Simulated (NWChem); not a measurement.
Single-point calculation, with input and output: CH5BO2

- system: CH5BO2, SMILES COBO
- method: B3LYP/6-31G*, RKS (NWChem 7.3.0)

A bond length was changed on purpose from its optimised value.

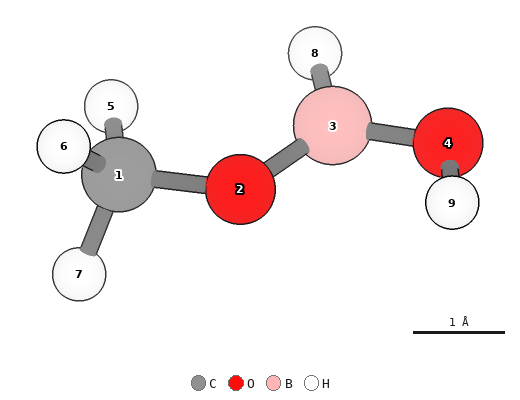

Figure 1. The structure as given in the input (ball-and-stick view, seen at a tilt; atoms are numbered from 1 in the order of the input). Bond lengths as drawn: B–H 1.20 Å, B–O 1.36 Å, C–H 1.09 to 1.26 Å, C–O 1.41 Å and H–O 0.96 Å.

Input file:
```
start ch5bo2
title "CH5BO2 energy"
memory 2200 mb

geometry units angstrom noautosym nocenter noautoz
 C      0.405793     0.726058    -0.981753
 O      0.010493     0.378958     0.326647
 B     -0.010907    -0.909942     0.747247
 O     -0.400607    -1.194342     2.014147
 H      0.692093    -0.155642    -1.561953
 H      1.255393     1.410558    -0.930553
 H     -0.544800     1.307500    -1.561700
 H      0.307893    -1.814242     0.028047
 H     -0.634907    -0.402142     2.507847
end

basis cartesian
 * library 6-31G*
end

dft
 xc b3lyp
 grid xfine
 convergence energy 1e-08
 maxiter 100
 mulliken
 print low
end

task dft energy
```

Run on 1 thread of Intel Xeon (Sapphire Rapids), 32 GiB of memory available, shared host.

Launch command:
```bash
nwchem ch5bo2.nw > ch5bo2.out
```

The program's output:
```
Northwest Computational Chemistry Package (NWChem) 7.3.0
             --------------------------------------------------------

           Job information
           ---------------

    nwchem branch   = 7.3.0
    use scalapack   = T
    input           = ch5bo2.nw
    prefix          = ch5bo2.
    data base       = ./ch5bo2.db
    status          = startup
    nproc           =        1

           Memory information
           ------------------

    heap     =     72089594 doubles =      550.0 Mbytes
    stack    =     72089599 doubles =      550.0 Mbytes
    global   =    144179200 doubles =     1100.0 Mbytes (distinct from heap & stack)
    total    =    288358393 doubles =     2200.0 Mbytes
    verify   = yes
    hardfail = no

           Directory information
           ---------------------

  0 permanent = .
  0 scratch   = .

                                NWChem Input Module
                                -------------------

                                   CH5BO2 energy
                                   -------------

 Scaling coordinates for geometry "geometry" by  1.889725989
 (inverse scale =  0.529177249)

                             Geometry "geometry" -> ""
                             -------------------------

 Output coordinates in angstroms (scale by  1.889725989 to convert to a.u.)

  No.       Tag          Charge          X              Y              Z
 ---- ---------------- ---------- -------------- -------------- --------------
    1 C                    6.0000     0.40579300     0.72605800    -0.98175300
    2 O                    8.0000     0.01049300     0.37895800     0.32664700
    3 B                    5.0000    -0.01090700    -0.90994200     0.74724700
    4 O                    8.0000    -0.40060700    -1.19434200     2.01414700
    5 H                    1.0000     0.69209300    -0.15564200    -1.56195300
    6 H                    1.0000     1.25539300     1.41055800    -0.93055300
    7 H                    1.0000    -0.54480000     1.30750000    -1.56170000
    8 H                    1.0000     0.30789300    -1.81424200     0.02804700
    9 H                    1.0000    -0.63490700    -0.40214200     2.50784700

      Atomic Mass
      -----------

      C                 12.000000
      O                 15.994910
      B                 11.009310
      H                  1.007825

 Effective nuclear repulsion energy (a.u.)     114.8319139220

            Nuclear Dipole moment (a.u.)
            ----------------------------
        X                 Y               Z
 ---------------- ---------------- ----------------
     0.6330260808   -12.0383142171    28.4474758287

            XYZ format geometry
            -------------------
     9
 geometry
 C                     0.40579300     0.72605800    -0.98175300
 O                     0.01049300     0.37895800     0.32664700
 B                    -0.01090700    -0.90994200     0.74724700
 O                    -0.40060700    -1.19434200     2.01414700
 H                     0.69209300    -0.15564200    -1.56195300
 H                     1.25539300     1.41055800    -0.93055300
 H                    -0.54480000     1.30750000    -1.56170000
 H                     0.30789300    -1.81424200     0.02804700
 H                    -0.63490700    -0.40214200     2.50784700

 ==============================================================================
                                internuclear distances
 ------------------------------------------------------------------------------
       center one      |      center two      | atomic units |  angstroms
 ------------------------------------------------------------------------------
    2 O                |   1 C                |     2.66488  |     1.41020
    3 B                |   2 O                |     2.56239  |     1.35596
    4 O                |   3 B                |     2.56181  |     1.35565
    5 H                |   1 C                |     2.06663  |     1.09362
    6 H                |   1 C                |     2.06403  |     1.09224
    8 H                |   3 B                |     2.26502  |     1.19860
    9 H                |   4 O                |     1.81868  |     0.96240
 ------------------------------------------------------------------------------
                         number of included internuclear distances:          7
 ==============================================================================

 ==============================================================================
                                 internuclear angles
 ------------------------------------------------------------------------------
        center 1       |       center 2       |       center 3       |  degrees
 ------------------------------------------------------------------------------
    2 O                |   1 C                |   5 H                |   111.54
    2 O                |   1 C                |   6 H                |   109.20
    5 H                |   1 C                |   6 H                |   109.06
    1 C                |   2 O                |   3 B                |   121.75
    2 O                |   3 B                |   4 O                |   119.59
    2 O                |   3 B                |   8 H                |   121.79
    4 O                |   3 B                |   8 H                |   118.62
    3 B                |   4 O                |   9 H                |   112.13
 ------------------------------------------------------------------------------
                            number of included internuclear angles:          8
 ==============================================================================

 Summary of "ao basis" -> "" (cartesian)
 ------------------------------------------------------------------------------
       Tag                 Description            Shells   Functions and Types
 ---------------- ------------------------------  ------  ---------------------
 *                           6-31G*                   on all atoms

                                 NWChem DFT Module
                                 -----------------

                                   CH5BO2 energy

                      Basis "ao basis" -> "ao basis" (cartesian)
                      -----
  [basis functions not shown]

 Summary of "ao basis" -> "ao basis" (cartesian)
 ------------------------------------------------------------------------------
       Tag                 Description            Shells   Functions and Types
 ---------------- ------------------------------  ------  ---------------------
 C                           6-31G*                  6       15   3s2p1d
 O                           6-31G*                  6       15   3s2p1d
 B                           6-31G*                  6       15   3s2p1d
 H                           6-31G*                  2        2   2s

  Caching 1-el integrals
   Time after variat. SCF:      0.2

     ---------------------------------------------
      Total Density - Mulliken Population Analysis
     ---------------------------------------------

    Atom       Charge   Shell Charges
 -----------   ------   -------------------------------------------------------
    1 C    6     6.18   2.00  0.68  1.76  0.66  1.02  0.06
    2 O    8     8.64   2.00  0.93  3.08  0.81  1.79  0.04
    3 B    5     4.37   2.00  0.55  1.07  0.39  0.22  0.15
    4 O    8     8.83   2.00  0.94  3.13  0.80  1.91  0.05
    5 H    1     0.81   0.48  0.33
    6 H    1     0.81   0.48  0.33
    7 H    1     0.85   0.43  0.41
    8 H    1     1.04   0.49  0.55
    9 H    1     0.47   0.36  0.11
   Time prior to 1st pass:      0.2

           Memory utilization after 1st SCF pass:
           Heap Space remaining (MW):       32.76            32756226
          Stack Space remaining (MW):       72.09            72088996

   convergence    iter        energy       DeltaE   RMS-Dens  Diis-err    time
 ---------------- ----- ----------------- --------- --------- ---------  ------
 d= 0,ls=0.0,diis     1   -216.4036144936 -3.31D+02  1.50D-02  7.78D-01     2.9
 d= 0,ls=0.0,diis     2   -216.3931345484  1.05D-02  7.82D-03  1.01D+00     5.0
 d= 0,ls=0.0,diis     3   -216.4841627677 -9.10D-02  1.37D-03  4.18D-02     7.6
 d= 0,ls=0.0,diis     4   -216.4877232739 -3.56D-03  3.79D-04  1.37D-03    10.1
 d= 0,ls=0.0,diis     5   -216.4878559341 -1.33D-04  1.12D-04  2.10D-04    12.7
  Resetting Diis
 d= 0,ls=0.0,diis     6   -216.4878769128 -2.10D-05  3.70D-05  1.24D-05    15.3
 d= 0,ls=0.0,diis     7   -216.4878779973 -1.08D-06  2.70D-05  1.79D-06    17.8
 d= 0,ls=0.0,diis     8   -216.4878776951  3.02D-07  1.69D-05  4.94D-06    20.3
 d= 0,ls=0.0,diis     9   -216.4878781766 -4.82D-07  1.40D-06  3.24D-08    22.9
 d= 0,ls=0.0,diis    10   -216.4878781799 -3.22D-09  2.84D-07  1.05D-09    25.4

         Total DFT energy =     -216.487878179865
      One electron energy =     -522.434695545017
           Coulomb energy =      219.680228590166
    Exchange-Corr. energy =      -28.565325147041
 Nuclear repulsion energy =      114.831913922027

 Numeric. integr. density =       32.000000066456

     Total iterative time =     25.2s

     ---------------------------------------------
      Total Density - Mulliken Population Analysis
     ---------------------------------------------

    Atom       Charge   Shell Charges
 -----------   ------   -------------------------------------------------------
    1 C    6     6.19   1.99  0.68  2.02  0.61  0.84  0.05
    2 O    8     8.38   1.99  0.89  2.96  0.89  1.62  0.02
    3 B    5     4.66   1.99  0.53  1.44  0.27  0.29  0.13
    4 O    8     8.53   1.99  0.91  2.96  0.88  1.76  0.03
    5 H    1     0.84   0.53  0.31
    6 H    1     0.84   0.53  0.31
    7 H    1     0.89   0.48  0.40
    8 H    1     1.07   0.52  0.55
    9 H    1     0.60   0.47  0.12

     -------------------------------------------
      Total Density - Lowdin Population Analysis
     -------------------------------------------

    Atom       Charge   Shell Charges
 -----------   ------   -------------------------------------------------------
    1 C    6     6.22   1.98  0.36  1.79  0.34  1.24  0.50
    2 O    8     8.18   1.98  0.69  2.79  0.41  1.80  0.51
    3 B    5     5.05   1.97  0.28  1.26  0.27  0.70  0.57
    4 O    8     8.33   1.98  0.70  2.78  0.43  1.91  0.52
    5 H    1     0.86   0.50  0.35
    6 H    1     0.85   0.50  0.35
    7 H    1     0.89   0.47  0.42
    8 H    1     0.98   0.50  0.48
    9 H    1     0.64   0.43  0.21

 Task  times  cpu:       25.4s     wall:       25.4s
 Total times  cpu:       25.4s     wall:       25.4s
```

Results in brief:

| quantity | value |
| --- | --- |
| outcome | converged |
| total energy | −216.487878 hartree |
| wall time | 26 s |
| peak memory | 0.14 GiB |
